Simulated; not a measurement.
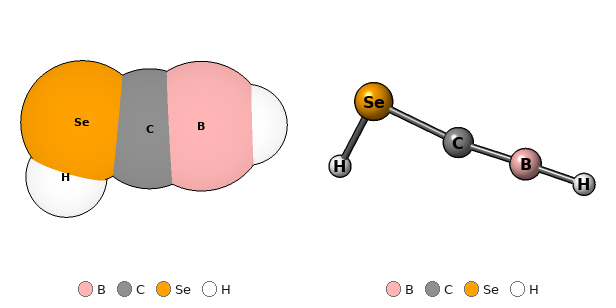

The same structure drawn twice, from different directions.

The species is neutral and a spin doublet. The geometry was computed by an optimisation with PBE-D4/def2-SVP. No frequency run is at hand to confirm it as a minimum.

What does the picture show?

The molecule is CH2BSe. It is an open-shell species. All atoms lie on one plane. Coordination, clear cases only: 1 B linear; 1 Se bent.

Cost: the run behind this (5 atoms in its input) took 32 s of wall time on 2 threads of Arm Neoverse V1. The host was shared, and the program was a development build.
